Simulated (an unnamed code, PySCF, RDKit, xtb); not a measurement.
# Which structure has the formula C4H2Li−?, part 2 of 2

Given the formula C4H2Li− (charge -1) and nothing else, which arrangement of the atoms is the most stable in the gas at 298.15 K, and what are its properties?

xtb, the unnamed code and PySCF; isolated molecules. Earlier steps stand in the parts before.

## Step 11: c968 at CCSD(T)/def2-SVPD

input.yaml

```yaml
crystal:
  periodic: [false, false, false]
  atoms:
    - {symbol: C, position_ang: [0.000000, 0.000000, -0.970601]}
    - {symbol: C, position_ang: [0.000000, 0.000000, 1.643803]}
    - {symbol: C, position_ang: [0.000000, 0.000000, 0.280588]}
    - {symbol: C, position_ang: [0.000000, 0.000000, 2.873885]}
    - {symbol: Li, position_ang: [0.000000, 0.000000, -3.025759]}
    - {symbol: H, position_ang: [0.000000, 0.000000, 3.944397]}
    - {symbol: H, position_ang: [0.000000, 0.000000, -4.746312]}
basis:
  gaussian:
    orbitals: def2-SVPD
total_charge: -1
correlation:
  method: ccsd_t
  frozen_orbitals: {H: 0, Li: 0, C: 1}
```

On the command line:

```console
$ dft run input.yaml --threads 2 --pin off --max-ram 4350MiB --events-out events.jsonl --progress --plain --runs-dir runs
```

Log (excerpt; [...] marks lines left out):

```text
Warning: RAYON_NUM_THREADS=2 ignored (pool sized by the plan → 2); use --threads N
Functional definition: HF
  name "HF"
[...]
1139 factors; integrals over basis functions are off by at most 1.3e-3 eV
[...]
mean field -4349.69942074 eV, -159.8485053802 hartree, gradient 1.6e-6 eV, S^2 0.000000; 0 other end points of the search recorded, 0 dependent functions left out; unrestricted orbitals would lower it
4 core orbitals not correlated: weight in the atoms' cores, before any rotation towards them, 1.000 or more for the frozen orbitals, at most 0.000 for the correlated occupied ones
reference -4349.69942074 eV, -159.8485053802 hartree; 11, 11 occupied and 93, 93 virtual orbitals, 1139 factors
second order -15.09519755 eV of doubles, -0.00000000 eV of singles
cycle   1  -14.89138241 eV  change    2.0e-1 eV  update   1.2e-1
[...]
cycle  11  -15.61815385 eV  change    1.1e-5 eV  update   7.7e-6
perturbative correction -0.84343750 eV, -0.0309957566 hartree
Total energy: -4366.16101210 eV, -160.4534577046 hartree
```

It took 3 s on 2 threads of Arm Neoverse V2, shared host.

For c968 the log finds that unrestricted Hartree-Fock orbitals lie lower, a sign to watch the closed-shell reference there.

## Step 12: The ranking

Energies in kcal/mol from c275a; G adds the thermal terms to the CCSD(T)/def2-SVPD + MP2/def2-TZVPPD - MP2/def2-SVPD energy.

```csv
label,SMILES,spin,"r2SCAN-D4/def2-SVPD, relaxed",HF/def2-SVPD,MP2/def2-SVPD,CCSD(T)/def2-SVPD + MP2/def2-TZVPPD - MP2/def2-SVPD,G,share at equilibrium,T1
c275a,[CH][C][Li][C][CH] ‡,singlet,0.0,0.0,0.0,0.0,0.0,100.0 %,0.015
c968,[LiH][C][C][C][CH] ‡,singlet,7.8,17.6,12.5,17.7,17.4,< 0.1 %,0.014
c432a,[LiH][C]1[CH][C]1[C] ‡,singlet,63.3,71.8,78.4,74.7,71.7,< 0.1 %,0.023
```

‡ marks the bonded skeleton alone, with all bonds drawn single: no Lewis structure was assigned that passes a check against the bond lengths.

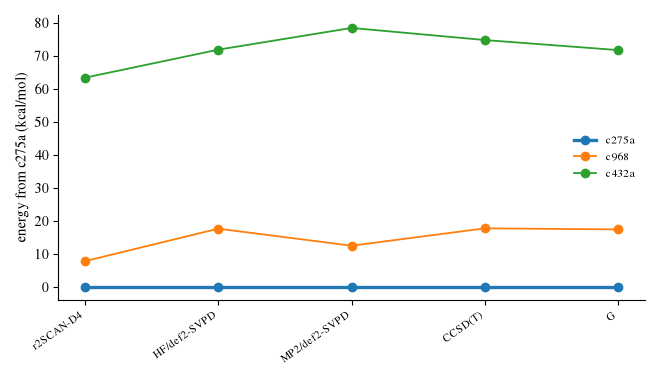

The finalists at each level, measured from c275a.

Lowest found: c275a, `[CH][C][Li][C][CH]` ‡, a singlet of point group D∞h. Bond lengths: C1–C2 1.241 Å, C3–C4 1.241 Å, C2–Li5 2.032 Å, C3–Li5 2.032 Å, C1–H6 1.075 Å, C4–H7 1.075 Å. Angles: C1–C2–Li5 180.0°, C4–C3–Li5 180.0°, C2–Li5–C3 180.0°, C2–C1–H6 180.0°, C3–C4–H7 180.0°.

```xyz
7

C     0.0000    0.0000   -3.2729
C     0.0000    0.0000   -2.0319
C     0.0000    0.0000    2.0319
C     0.0000    0.0000    3.2729
Li    0.0000    0.0000    0.0000
H     0.0000    0.0000   -4.3483
H     0.0000    0.0000    4.3483
```

‡ marks the bonded skeleton alone, with all bonds drawn single: no Lewis structure was assigned that passes a check against the bond lengths.

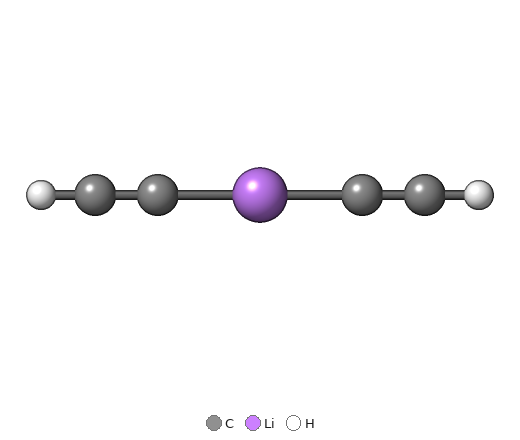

The lowest structure found, seen from a chosen angle (carbon grey, lithium purple, hydrogen white).

## Step 13: Density, orbitals and dipole (PBE0/def2-TZVPD)

input.yaml

```yaml
crystal:
  periodic: [false, false, false]
  atoms:
    - {symbol: C, position_ang: [0.000000, 0.000000, -3.272850]}
    - {symbol: C, position_ang: [0.000000, 0.000000, -2.031855]}
    - {symbol: C, position_ang: [0.000000, 0.000000, 2.031855]}
    - {symbol: C, position_ang: [0.000000, 0.000000, 3.272850]}
    - {symbol: Li, position_ang: [0.000000, 0.000000, 0.000000]}
    - {symbol: H, position_ang: [0.000000, 0.000000, -4.348324]}
    - {symbol: H, position_ang: [0.000000, 0.000000, 4.348324]}
basis:
  gaussian:
    orbitals: def2-TZVPD
hamiltonian:
  xc: {name: PBE0}
output: {forces: true, orbitals: {seedname: orbitals}}
total_charge: -1
```

On the command line:

```console
$ dft run input.yaml --threads 2 --pin off --max-ram 4350MiB --events-out events.jsonl --progress --plain --runs-dir runs
```

Log (excerpt; [...] marks lines left out):

```text
Warning: RAYON_NUM_THREADS=2 ignored (pool sized by the plan → 2); use --threads N
Functional definition: PBE0
  name "PBE0"
[...]
963 factors; their error is unknown
[...]
mean field -4378.44106027 eV, -160.9047411511 hartree, gradient 2.3e-6 eV, S^2 0.000000; 0 other end points of the search recorded, 0 dependent functions left out
[...]
reference -4378.44111296 eV, -160.9047430872 hartree; 15, 15 occupied and 168, 168 virtual orbitals, 963 factors
[...]
Atom 2 at     0.000000     0.000000     2.031855 Å, force    -0.000000    -0.000000     1.148779 eV/Å
Atom 3 at     0.000000     0.000000     3.272850 Å, force     0.000000     0.000000    -0.952392 eV/Å
Atom 4 at     0.000000     0.000000     0.000000 Å, force    -0.000000    -0.000000    -0.000000 eV/Å
Atom 5 at     0.000000     0.000000    -4.348324 Å, force     0.000000     0.000000     0.280260 eV/Å
Atom 6 at     0.000000     0.000000     4.348324 Å, force     0.000000     0.000000    -0.280260 eV/Å
Dipole moment:    -0.000000     0.000000    -0.000000 e Å
```

It took 2.6 s on 2 threads of Arm Neoverse V2, shared host.

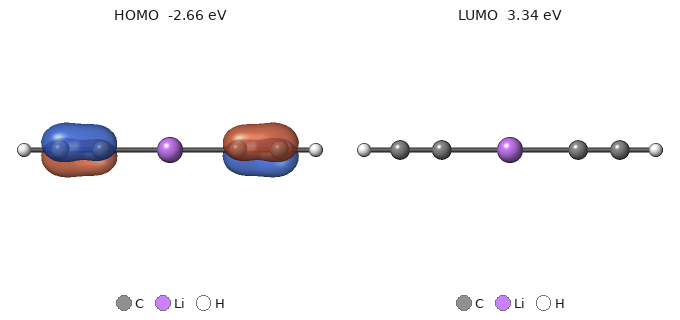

Frontier orbitals of this run, surfaces at ±0.2 Å^-3/2.

## Step 14: Frequencies after a tight-binding relaxation (GFN2-xTB)

start.xyz

```xyz
7
c275a
C      0.000000     0.000000    -3.272850
C      0.000000     0.000000    -2.031855
C      0.000000     0.000000     2.031855
C      0.000000     0.000000     3.272850
Li     0.000000     0.000000     0.000000
H      0.000000     0.000000    -4.348324
H      0.000000     0.000000     4.348324
```

On the command line:

```console
$ xtb start.xyz --gfn 2 --ohess tight --chrg -1
```

Log (excerpt; [...] marks lines left out):

```text
[...]
         ::                     SUMMARY                     ::
         :::::::::::::::::::::::::::::::::::::::::::::::::::::
         :: total energy              -9.851453855680 Eh    ::
         :: gradient norm              0.000206674602 Eh/a0 ::
         :: HOMO-LUMO gap              5.684992779996 eV    ::
         ::.................................................::
         :: SCC energy               -10.111249612843 Eh    ::
         :: -> isotropic ES            0.132430714826 Eh    ::
         :: -> anisotropic ES          0.024165533129 Eh    ::
         :: -> anisotropic XC          0.018410767716 Eh    ::
         :: -> dispersion             -0.002903436872 Eh    ::
         :: repulsion energy           0.259795757163 Eh    ::
         :: add. restraining           0.000000000000 Eh    ::
         :: total charge              -1.000000000000 e     ::
         :::::::::::::::::::::::::::::::::::::::::::::::::::::
[...]
          | TOTAL ENERGY               -9.851453855677 Eh   |
          | TOTAL ENTHALPY             -9.809808259104 Eh   |
          | TOTAL FREE ENERGY          -9.848938706706 Eh   |
          | GRADIENT NORM               0.000206748330 Eh/α |
[...]
```

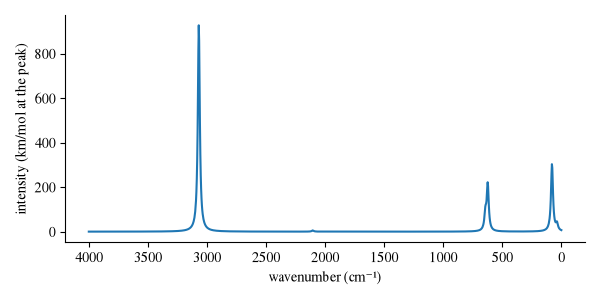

Harmonic infrared spectrum, unscaled, lines broadened by 10 cm⁻¹.

## Step 15: Electronic excitations (TD-CAM-B3LYP/def2-SVPD)

An in-house driver calls PySCF's response routines at TD-CAM-B3LYP/def2-SVPD; it has no typed input.

Log:

```text
coarse grid: 6664 points
cycle   1  E = -160.7063185456  dE =  3.999e-02  |g| = 5.847e-01  |ddm| = 5.555e+00
cycle   2  E = -160.6644074096  dE =  4.191e-02  |g| = 7.303e-01  |ddm| = 1.995e+00
cycle   3  E = -160.8161820064  dE = -1.518e-01  |g| = 1.432e-01  |ddm| = 9.809e-01
cycle   4  E = -160.8214861420  dE = -5.304e-03  |g| = 2.862e-02  |ddm| = 2.517e-01
cycle   5  E = -160.8217297865  dE = -2.436e-04  |g| = 1.879e-03  |ddm| = 9.797e-02
cycle   6  E = -160.8217319708  dE = -2.184e-06  |g| = 4.594e-04  |ddm| = 1.400e-02
final grid: 66424 points
cycle   7  E = -160.8504443304  dE = -5.454e-05  |g| = 2.522e-03  |ddm| = 1.078e-01
cycle   8  E = -160.8504451142  dE = -7.838e-07  |g| = 2.205e-03  |ddm| = 1.060e-02
cycle   9  E = -160.8504463128  dE = -1.199e-06  |g| = 8.247e-04  |ddm| = 3.777e-03
cycle  10  E = -160.8504464723  dE = -1.595e-07  |g| = 3.345e-04  |ddm| = 1.382e-03
cycle  11  E = -160.8504465012  dE = -2.893e-08  |g| = 2.611e-05  |ddm| = 7.652e-04
cycle  12  E = -160.8504465015  dE = -2.959e-10  |g| = 5.099e-06  |ddm| = 1.300e-04
converged SCF energy = -160.8504465015

Static polarisability (au): isotropic 66.967, principal 52.739 52.739 95.423

Singlet excitations
state   eV       nm        f      main configurations
  1   5.4054    229.4   0.00000   H-1->L 0.69, H-3->L+3 0.23
  2   5.4054    229.4   0.00000   H->L 0.69, H-2->L+3 0.23
  3   5.4566    227.2   0.12565   H-2->L 0.67, H->L+3 0.27
  4   5.4566    227.2   0.12565   H-3->L 0.67, H-1->L+3 0.27
  5   5.5665    222.7   0.00000   H-1->L+1 0.24, H->L+2 0.24, H-1->L+6 0.11
  6   5.6113    221.0   0.00000   H-2->L+2 0.17, H-3->L+1 0.17, H-2->L+1 0.09
  7   5.6925    217.8   0.00000   H->L+1 0.21, H-1->L+2 0.21, H->L+2 0.13
  8   5.6925    217.8   0.00000   H->L+2 0.21, H-1->L+1 0.21, H->L+1 0.13

Triplet excitations (Tamm-Dancoff, eV): 4.7704 5.3508 5.3508
```

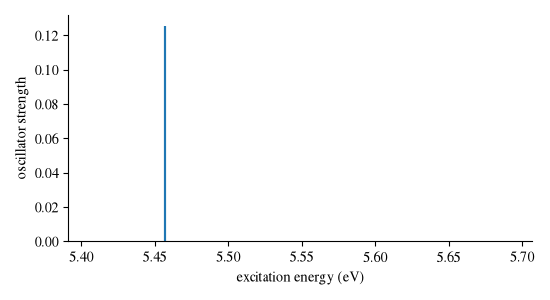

Vertical excitations as sticks.

The roots found:

| excited state | energy (eV) | strength |
| --- | --- | --- |
| 1 | 5.405 | 0.0000 |
| 2 | 5.405 | 0.0000 |
| 3 | 5.457 | 0.1257 |
| 4 | 5.457 | 0.1257 |
| 5 | 5.566 | 0.0000 |
| 6 | 5.611 | 0.0000 |
| 7 | 5.692 | 0.0000 |
| 8 | 5.692 | 0.0000 |

## Step 16: NMR shieldings (GIAO PBE0/pcSseg-1)

An in-house driver calls PySCF's response routines at GIAO PBE0/pcSseg-1; it has no typed input.

Log:

```text
coarse grid: 6664 points
cycle   1  E = -160.6693500083  dE =  1.220e-01  |g| = 6.534e-01  |ddm| = 2.408e+00
cycle   2  E = -160.5053423901  dE =  1.640e-01  |g| = 9.844e-01  |ddm| = 1.702e+00
cycle   3  E = -160.7860238152  dE = -2.807e-01  |g| = 2.785e-01  |ddm| = 1.100e+00
cycle   4  E = -160.8067817592  dE = -2.076e-02  |g| = 2.157e-02  |ddm| = 2.216e-01
cycle   5  E = -160.8069095460  dE = -1.278e-04  |g| = 1.892e-03  |ddm| = 3.718e-02
cycle   6  E = -160.8069104535  dE = -9.074e-07  |g| = 4.184e-04  |ddm| = 2.262e-03
final grid: 66424 points
cycle   7  E = -160.8271719493  dE = -6.401e-05  |g| = 5.665e-03  |ddm| = 4.162e-02
cycle   8  E = -160.8271705950  dE =  1.354e-06  |g| = 6.149e-03  |ddm| = 1.187e-02
cycle   9  E = -160.8271803709  dE = -9.776e-06  |g| = 2.227e-03  |ddm| = 6.118e-03
cycle  10  E = -160.8271815849  dE = -1.214e-06  |g| = 5.659e-04  |ddm| = 1.915e-03
cycle  11  E = -160.8271816682  dE = -8.326e-08  |g| = 2.219e-05  |ddm| = 5.657e-04
cycle  12  E = -160.8271816683  dE = -1.012e-10  |g| = 3.026e-06  |ddm| = 2.574e-05
converged SCF energy = -160.8271816683

GIAO shielding tensors (ppm)
atom      isotropic    diamagn.    paramagn.     s11        s22        s33       span
  0 C       97.430     264.947    -167.517      5.165      5.165    281.961    276.796
  1 C       49.968     253.566    -203.598    -65.123    -65.123    280.150    345.273
  2 C       49.968     253.566    -203.599    -65.124    -65.123    280.150    345.273
  3 C       97.430     264.947    -167.516      5.165      5.165    281.961    276.796
  4 Li      90.871     100.607      -9.736     80.754     80.754    111.106     30.352
  5 H       30.742      33.240      -2.498     24.876     24.876     42.475     17.599
  6 H       30.742      33.240      -2.498     24.876     24.876     42.475     17.599
```

Isotropic shieldings (absolute, not shifts):

| atoms | shielding (ppm) |
| --- | --- |
| C1 | 97.4 |
| C2 | 50.0 |
| C3 | 50.0 |
| C4 | 97.4 |
| Li5 | 90.9 |
| H6 | 30.74 |
| H7 | 30.74 |

## Step 17: One electron fewer at the same geometry (PBE0/def2-TZVPD)

Edit input.yaml of step 13 so:

```diff
@@ -13,5 +13,6 @@
     orbitals: def2-TZVPD
+magnetization:
+  spin_polarized: true
+  initial_magnetization: 1
 hamiltonian:
   xc: {name: PBE0}
-output: {forces: true, orbitals: {seedname: orbitals}}
-total_charge: -1
```

On the command line:

```console
$ dft run input.yaml --threads 2 --pin off --max-ram 4350MiB --events-out events.jsonl --progress --plain --runs-dir runs
```

Log (excerpt; [...] marks lines left out):

```text
Warning: RAYON_NUM_THREADS=2 ignored (pool sized by the plan → 2); use --threads N
Functional definition: PBE0
  name "PBE0"
[...]
963 factors; their error is unknown
[...]
mean field -4374.03612961 eV, -160.7428629351 hartree, gradient 4.4e-6 eV, S^2 0.755954; 8 other end points of the search recorded, 0 dependent functions left out
reference -4374.03618256 eV, -160.7428648810 hartree; 15, 14 occupied and 168, 169 virtual orbitals, 963 factors
Total energy: -4374.03618256 eV, -160.7428648810 hartree
```

It took 26 s on 2 threads of Arm Neoverse V2, shared host; peak memory 0.57 GiB.

Difference from the parent: 4.40 eV.

## Step 18: The triplet at the same geometry (PBE0/def2-TZVPD)

Edit input.yaml of step 17 so:

```diff
@@ -13,5 +13,6 @@
     orbitals: def2-TZVPD
+total_charge: -1
 magnetization:
   spin_polarized: true
-  initial_magnetization: 1
+  initial_magnetization: 2
 hamiltonian:
```

On the command line:

```console
$ dft run input.yaml --threads 2 --pin off --max-ram 4350MiB --events-out events.jsonl --progress --plain --runs-dir runs
```

Log (excerpt; [...] marks lines left out):

```text
Warning: RAYON_NUM_THREADS=2 ignored (pool sized by the plan → 2); use --threads N
Functional definition: PBE0
  name "PBE0"
[...]
963 factors; their error is unknown
[...]
mean field -4373.56789733 eV, -160.7256557160 hartree, gradient 2.8e-6 eV, S^2 2.006651; 16 other end points of the search recorded, 0 dependent functions left out
reference -4373.56795047 eV, -160.7256576691 hartree; 16, 14 occupied and 167, 169 virtual orbitals, 963 factors
Total energy: -4373.56795047 eV, -160.7256576691 hartree
```

Wall time 2.2 min (2 threads of Arm Neoverse V2, shared host); peak memory 0.61 GiB.

It lies 4.87 eV above the singlet.

## Step 19: Stability of the closed-shell solution (PBE0/def2-SVP)

job.py

```python
from pyscf import gto, dft

mol = gto.M(
    atom=[
    ('C', (0.000000, 0.000000, -3.272850)),
    ('C', (0.000000, 0.000000, -2.031855)),
    ('C', (0.000000, 0.000000, 2.031855)),
    ('C', (0.000000, 0.000000, 3.272850)),
    ('Li', (0.000000, 0.000000, 0.000000)),
    ('H', (0.000000, 0.000000, -4.348324)),
    ('H', (0.000000, 0.000000, 4.348324)),
],
    charge=-1,
    max_memory=3100,
    verbose=3,
    basis='def2-svp',
)

calc0 = dft.RKS(mol)
calc0.xc = 'pbe0'
calc0 = calc0.density_fit(auxbasis='def2-universal-jkfit')
calc0.grids.level = 3
calc0.max_cycle = 100
calc0.kernel()
if not calc0.converged:
    calc0 = calc0.newton().run(calc0.mo_coeff, calc0.mo_occ)

e_tot = calc0.e_tot
print('E(%s) = %.9f' % ('PBE0', e_tot))
mo_i, mo_e, stable_i, stable_e = calc0.stability(internal=True, external=True, return_status=True)
print('stable: internal', stable_i, 'external', stable_e)
```

On the command line:

```console
$ OMP_NUM_THREADS=2 python job.py
```

Log:

```text
converged SCF energy = -160.719035400354
E(PBE0) = -160.719035400
<class 'pyscf.df.df_jk.DFRKS'> wavefunction is stable in the internal stability analysis
<class 'pyscf.df.df_jk.DFRKS'> wavefunction is stable in the real -> complex stability analysis
<class 'pyscf.df.df_jk.DFRKS'> wavefunction is stable in the RHF/RKS -> UHF/UKS stability analysis
stable: internal True external True
```

## Step 20: Outcome

This closing draws on all 2 parts.

```
                                                               quantity                                                                    value
                                                 lowest structure found                                       [CH][C][Li][C][CH] ‡, singlet, D∞h
                                                          next finalist                 [LiH][C][C][C][CH] ‡, singlet, 17.4 kcal/mol higher in G
                              share at equilibrium, among the finalists                                                                  100.0 %
                                                                 funnel  60 starts, 30 minima at GFN2-xTB, 7 screening runs, 3 relaxed, 3 ranked
         harmonic wavenumbers, lowest and highest (r2SCAN-D4/def2-SVPD)                                                         60 and 3405 cm⁻¹
                                    rotational constants, same geometry                                                             0.04272 cm⁻¹
                                          HOMO energy (PBE0/def2-TZVPD)                                                                 -2.66 eV
                                          LUMO energy (PBE0/def2-TZVPD)                                                                  3.34 eV
HOMO–LUMO gap (to an unbound level, set by the basis) (PBE0/def2-TZVPD)                                                                  6.00 eV
                             lowest excitation (TD-CAM-B3LYP/def2-SVPD)                                                      5.41 eV (f = 0.000)
                    lowest triplet excitation, same level, Tamm-Dancoff                                                                  4.77 eV
                                             vertical detachment energy                                                                  4.40 eV
                                          vertical triplet less singlet                                                                 +4.87 eV
```

What this shows: `[CH][C][Li][C][CH]` ‡ comes out lowest. Among the finalists first place is clear (17.4 kcal/mol); structures outside the list aren't covered. r2SCAN-D4/def2-SVPD, relaxed, HF/def2-SVPD and MP2/def2-SVPD already put its bonding pattern lowest among the structures in one piece. A large T1 diagnostic among the finalists warns that one reference determinant may not suffice. It concerns: the finalist [LiH][C]1[CH][C]1[C] ‡ (singlet). In an anion, excitations above the detachment energy lie in the continuum and hang on the basis, so they needn't be bound states. Lowest found is not proven lowest: the search is finite, and each finalist counts with one conformer. Patterns outside the rules of the enumeration were met only by chance.

‡ marks the bonded skeleton alone, with all bonds drawn single: no Lewis structure was assigned that passes a check against the bond lengths.
